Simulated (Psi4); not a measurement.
**BH2F: excited-state calculation (part 1 of 3)**

- system: BH2F, SMILES [H]B([H])F
- method: EOM-CC2/6-31+G*, RHF (Psi4 1.11)

A bond length was changed on purpose from its optimised value.

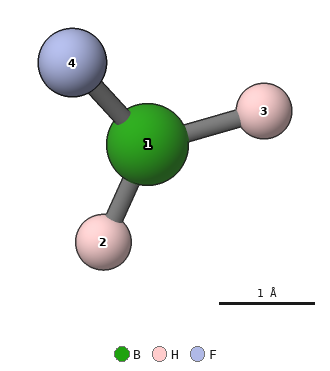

The structure (ball-and-stick view, seen at a tilt; atoms are numbered from 1 in the order of the input).

**The input (bfh2.py)**
```python
import psi4

psi4.set_memory('1600 MB')
psi4.set_num_threads(1)
psi4.set_output_file('run.log', False)

mol = psi4.geometry("""
B      0.090807    -0.050883     0.002605
H      1.259237    -0.134053     0.017635
H     -0.578270     1.050180    -0.019450
F     -0.589323    -1.165483     0.005235
symmetry c1
""")

psi4.set_options({
    'basis': '6-31+G*',
    'reference': 'rhf',
    'scf_type': 'pk',
    'roots_per_irrep': [3],
})

e = psi4.properties("eom-cc2", properties=['oscillator_strength'])
print(f'eom-cc2 energy: {e:.10f} Eh')
```

Run on 1 thread of Intel Xeon @ 2.90GHz (Ice Lake), 16 GiB of memory available, shared host.

Launch command:
```bash
python bfh2.py
```

**The program's output**
```
h
    h
    h

    -----------------------------------------------------------------------

    Memory:     1.5 GiB
    Threads:    1
                ecpint, einsums, f̶o̶r̶t̶e̶, gauxc, gcp, g̶d̶m̶a̶, geometric, g̶p̶u̶_̶d̶f̶c̶c̶,
                i̶n̶t̶e̶g̶r̶a̶t̶o̶r̶x̶x̶, i̶p̶i̶, libefp, m̶d̶i̶, m̶p̶2̶d̶, m̶r̶c̶c̶, ooo,
                o̶p̶e̶n̶f̶e̶r̶m̶i̶o̶n̶p̶s̶i̶4̶, pcmsolver, p̶s̶i̶4̶f̶o̶c̶k̶c̶i̶, p̶s̶i̶x̶a̶s̶,
                p̶y̶e̶i̶n̶s̶u̶m̶s̶, r̶e̶s̶p̶, s̶i̶m̶i̶n̶t̶, s̶n̶s̶m̶p̶2̶,
                v̶2̶r̶d̶m̶_̶c̶a̶s̶s̶c̶f̶

   => Loading Basis Set <=

    Name: 6-31+G*
    Role: ORBITAL
    Keyword: BASIS

         ---------------------------------------------------------
                                   SCF
                              RHF Reference
                        1 Threads,   1525 MiB Core
         ---------------------------------------------------------

  ==> Geometry <==

    Molecular point group: c1
    Full point group: C1

    Geometry (in Angstrom), charge = 0, multiplicity = 1:

       Center              X                  Y                   Z               Mass
    ------------   -----------------  -----------------  -----------------  -----------------
         B            0.387783294371     0.629220762862    -0.001339204611    11.009305360000
         H            1.556213294371     0.546050762862     0.013690795389     1.007825032230
         H           -0.281293705629     1.730283762862    -0.023394204611     1.007825032230
         F           -0.292346705629    -0.485379237138     0.001290795389    18.998403162730

  Running in c1 symmetry.

  Rotational constants: A =      6.99621  B =      1.08454  C =      0.93898 [cm^-1]
  Rotational constants: A = 209741.14647  B =  32513.82323  C =  28150.04795 [MHz]
  Nuclear repulsion =   27.190450513133261

  Charge       = 0
  Multiplicity = 1
  Electrons    = 16
  Nalpha       = 8
  Nbeta        = 8

  ==> Algorithm <==

  SCF Algorithm Type is PK.
  DIIS enabled.
  MOM disabled.
  Fractional occupation disabled.
  Guess Type is SAD.
  Energy threshold   = 1.00e-10
  Density threshold  = 1.00e-10
  Integral threshold = 1.00e-12

  ==> Primary Basis <==

  Basis Set: 6-31+G*
    Blend: 6-31+G*
    Number of shells: 20
    Number of basis functions: 42
    Number of Cartesian functions: 42
    Spherical Harmonics?: false
    Max angular momentum: 2

  ==> Integral Setup <==

  Using in-core PK algorithm.
   Calculation information:
      Number of atoms:                   4
      Number of AO shells:              20
      Number of primitives:             42
      Number of atomic orbitals:        42
      Number of basis functions:        42

      Integral cutoff                 1.00e-12
      Number of threads:                 1

  Performing in-core PK
  Using 816312 doubles for integral storage.
  We computed 22155 shell quartets total.
  Whereas there are 22155 unique shell quartets.

  ==> DiskJK: Disk-Based J/K Matrices <==

    J tasked:                  Yes
    K tasked:                  Yes
    wK tasked:                  No
    Memory [MiB]:             1144
    Schwarz Cutoff:          1E-12

  Minimum eigenvalue in the overlap matrix is 2.9484590958E-03.
  Reciprocal condition number of the overlap matrix is 4.4320097640E-04.
    Using symmetric orthogonalization.

  ==> Pre-Iterations <==

  SCF Guess: Superposition of Atomic Densities via on-the-fly atomic UHF (no occupation information).

   -------------------------
    Irrep   Nso     Nmo
   -------------------------
     A         42      42
   -------------------------
    Total      42      42
   -------------------------

  ==> Iterations <==

                        Total Energy        Delta E     RMS |[F,P]|

   @RHF iter SAD:  -124.47959420742906   -1.24480e+02   0.00000e+00
   @RHF iter   1:  -125.29898277734188   -8.19389e-01   6.34430e-03 DIIS/ADIIS
   @RHF iter   2:  -125.31449165484364   -1.55089e-02   4.07825e-03 DIIS/ADIIS
   @RHF iter   3:  -125.32311015247703   -8.61850e-03   3.07999e-04 DIIS/ADIIS
   @RHF iter   4:  -125.32322606054102   -1.15908e-04   3.68125e-05 DIIS
   @RHF iter   5:  -125.32322852338234   -2.46284e-06   1.07696e-05 DIIS
   @RHF iter   6:  -125.32322875780304   -2.34421e-07   2.47350e-06 DIIS
   @RHF iter   7:  -125.32322877087756   -1.30745e-08   4.53532e-07 DIIS
   @RHF iter   8:  -125.32322877133021   -4.52644e-10   6.39310e-08 DIIS
   @RHF iter   9:  -125.32322877133895   -8.73968e-12   1.22185e-08 DIIS
   @RHF iter  10:  -125.32322877133933   -3.83693e-13   2.05021e-09 DIIS
   @RHF iter  11:  -125.32322877133936   -2.84217e-14   2.46755e-10 DIIS
   @RHF iter  12:  -125.32322877133939   -2.84217e-14   3.77096e-11 DIIS
  Energy and wave function converged.

  ==> Post-Iterations <==

    Orbital Energies [Eh]
    ---------------------

    Doubly Occupied:

       1A    -26.328416     2A     -7.678206     3A     -1.632620
       4A     -0.800875     5A     -0.713306     6A     -0.683099
       7A     -0.624734     8A     -0.480777

    Virtual:

       9A      0.050643    10A      0.073516    11A      0.077962
      12A      0.087824    13A      0.162523    14A      0.285755
      15A      0.341185    16A      0.350913    17A      0.358629
      18A      0.361777    19A      0.423466    20A      0.461803
      21A      0.702975    22A      0.712322    23A      0.775171
      24A      1.052985    25A      1.112831    26A      1.185208
      27A      1.432364    28A      1.509888    29A      1.756456
      30A      1.776742    31A      1.850918    32A      1.853437
      33A      1.912590    34A      2.096866    35A      2.160357
      36A      2.181988    37A      2.300384    38A      2.647784
      39A      2.691166    40A      3.602285    41A      3.801872
      42A      5.266747

    Final Occupation by Irrep:
              A
    DOCC [     8 ]
    NA   [     8 ]
    NB   [     8 ]

  @RHF Final Energy:  -125.32322877133939

   => Energetics <=

    Nuclear Repulsion Energy =             27.1904505131332606
    One-Electron Energy =                -227.1432947659472745
    Two-Electron Energy =                  74.6296154814746160
    Total Energy =                       -125.3232287713393873

Computation Completed

Properties will be evaluated at   0.000000,   0.000000,   0.000000 [a0]

Properties computed using the SCF density matrix

 Multipole Moments:

 ------------------------------------------------------------------------------------
     Multipole            Electronic (a.u.)      Nuclear  (a.u.)        Total (a.u.)
 ------------------------------------------------------------------------------------

 L = 1.  Multiply by 2.5417464519 to convert [e a0] to [Debye]
 Dipole X            :         -0.8426740            1.1011731            0.2584991
 Dipole Y            :         -1.6984005            1.9918190            0.2934185
 Dipole Z            :          0.0105327           -0.0090372            0.0014955
 Magnitude           :                                                    0.3910478

 ------------------------------------------------------------------------------------

	total time  =          0 seconds =       0.00 minutes
 MINTS: Wrapper to libmints.

   Calculation information:
      Number of threads:                 1
      Number of atoms:                   4
      Number of AO shells:              20
      Number of SO shells:              20
      Number of primitives:             42
      Number of atomic orbitals:        42
      Number of basis functions:        42

      Number of irreps:                  1
      Integral cutoff                 1.00e-12
      Number of functions per irrep: [  42 ]

 OEINTS: Overlap, kinetic, potential, dipole, and quadrupole integrals
         stored in file 35.

      Computing two-electron integrals...done
      Computed 377585 non-zero two-electron integrals.
        Stored in file 33.

	Wfn Parameters:
	--------------------
	Wavefunction         = EOM_CC2
	Number of irreps     = 1
	Number of MOs        = 42
	Number of active MOs = 42
	AO-Basis             = NONE
	Semicanonical        = false
	Reference            = RHF
	Print Level          = 1

	IRREP	# MOs	# FZDC	# DOCC	# SOCC	# VIRT	# FZVR
	-----	-----	------	------	------	------	------
	 A	   42	    0	    8	    0	    34	    0
	Transforming integrals...
	IWL integrals will be deleted.
	(OO|OO)...
	Presorting SO-basis two-electron integrals.
	Sorting File: SO Ints (nn|nn) nbuckets = 1
	Constructing frozen core operators
	Starting first half-transformation.
	Sorting half-transformed integrals.
	First half integral transformation complete.
	Starting second half-transformation.
	Two-electron integral transformation complete.
	(OO|OV)...
	Starting second half-transformation.
	Two-electron integral transformation complete.
	(OO|VV)...
	Starting second half-transformation.
	Two-electron integral transformation complete.
	(OV|OO)...
	Starting first half-transformation.
	Sorting half-transformed integrals.
	First half integral transformation complete.
	Starting second half-transformation.
	Two-electron integral transformation complete.
	(OV|OV)...
	Starting second half-transformation.
	Two-electron integral transformation complete.
	(OV|VV)...
	Starting second half-transformation.
	Two-electron integral transformation complete.
	(VV|OO)...
	Starting first half-transformation.
	Sorting half-transformed integrals.
	First half integral transformation complete.
	Starting second half-transformation.
	Two-electron integral transformation complete.
	(VV|OV)...
	Starting second half-transformation.
	Two-electron integral transformation complete.
	(VV|VV)...
	Starting second half-transformation.
	Two-electron integral transformation complete.
	Frozen core energy     =      0.00000000000000

	Size of irrep 0 of <ab|cd> integrals:      1.336 (MW) /     10.691 (MB)
	Total:                                     1.336 (MW) /     10.691 (MB)

	Size of irrep 0 of <ia|bc> integrals:      0.314 (MW) /      2.515 (MB)
	Total:                                     0.314 (MW) /      2.515 (MB)

	Size of irrep 0 of tijab amplitudes:       0.074 (MW) /      0.592 (MB)
	Total:                                     0.074 (MW) /      0.592 (MB)

	Nuclear Rep. energy          =     27.19045051313326
	SCF energy                   =   -125.32322877133939
	One-electron energy          =   -227.14329476787148
	Two-electron energy          =     74.62961548339878
	Reference energy             =   -125.32322877133943

	total time  =          0 seconds =       0.00 minutes
            **************************
            *                        *
            *        CCENERGY        *
            *                        *
            **************************

    Nuclear Rep. energy (wfn)     =   27.190450513133261
    SCF energy          (wfn)     = -125.323228771339387
    Reference energy    (file100) = -125.323228771339430

    Input parameters:
    -----------------
    Wave function   =     EOM_CC2
    Reference wfn   =     RHF
    Brueckner       =     No
    Memory (Mbytes) =     1600.0
    Maxiter         =     50
    R_Convergence   =     1.0e-07
    E_Convergence   =     1.0e-08
    Restart         =     Yes
    DIIS            =     Yes
    AO Basis        =     NONE
    ABCD            =     NEW
    Cache Level     =     2
    Cache Type      =     LOW
    Print Level     =     1
    Num. of threads =     1
    # Amps to Print =     10
    Print MP2 Amps? =     No
    Analyze T2 Amps =     No
    Print Pair Ener =     No
    Local CC        =     No
    SCS-MP2         =     False
    SCSN-MP2        =     False
    SCS-CCSD        =     False

MP2 correlation energy -0.2582936857647050
                Solving CC Amplitude Equations
                ------------------------------
  Iter             Energy              RMS        T1Diag      D1Diag    New D1Diag    D2Diag
  ----     ---------------------    ---------   ----------  ----------  ----------   --------
     0        -0.258293685764705    0.000e+00    0.000000    0.000000    0.000000    0.104603
     1        -0.257731883109785    4.473e-02    0.011181    0.033343    0.033343    0.104603
     2        -0.261964951353795    1.404e-02    0.012201    0.037701    0.037701    0.109776
     3        -0.263205822109417    9.010e-03    0.015286    0.049386    0.049386    0.112049
     4        -0.263228698286752    2.011e-03    0.015790    0.052031    0.052031    0.112777
     5        -0.263234995822047    7.605e-04    0.015919    0.052989    0.052989    0.112936
     6        -0.263239590882915    1.479e-04    0.015935    0.053122    0.053122    0.112954
     7        -0.263240679661731    4.298e-05    0.015938    0.053152    0.053152    0.112961
     8        -0.263240561246775    1.081e-05    0.015937    0.053152    0.053152    0.112961
     9        -0.263240528790061    3.023e-06    0.015937    0.053152    0.053152    0.112961
    10        -0.263240510565000    8.337e-07    0.015937    0.053152    0.053152    0.112961
    11        -0.263240516019937    2.191e-07    0.015937    0.053152    0.053152    0.112961
    12        -0.263240513068576    7.174e-08    0.015937    0.053152    0.053152    0.112961

    Iterations converged.

    Largest TIA Amplitudes:
              5   4         0.0371097846
              5   0         0.0331466934
              4   8         0.0215207371
              5   9        -0.0145088332
              3   6         0.0116600582
              5  12         0.0114038964
              4  10         0.0099395112
              3  11         0.0092737754
              6   5         0.0092619897
              7   8         0.0074701084

    Largest TIjAb Amplitudes:
      7   7   5   5        -0.0297359038
      5   5  23  23        -0.0252415260
      4   4  22  22        -0.0233716203
      6   6   5   5        -0.0223516973
      5   5   4   4        -0.0215221245
      7   7  10  10        -0.0212738538
      7   7  16  16        -0.0206968692
      4   5  22  23        -0.0184374683
      5   4  23  22        -0.0184374683
      6   6  14  14        -0.0176664132

    SCF energy       (wfn)                    = -125.323228771339387
    Reference energy (file100)                = -125.323228771339430
```

The Psi4 run behind this (4 atoms in its input) took 5.1 s of wall time on one thread of Intel Xeon Platinum 8375C (Ice Lake). The machine was shared, so the time is rough.
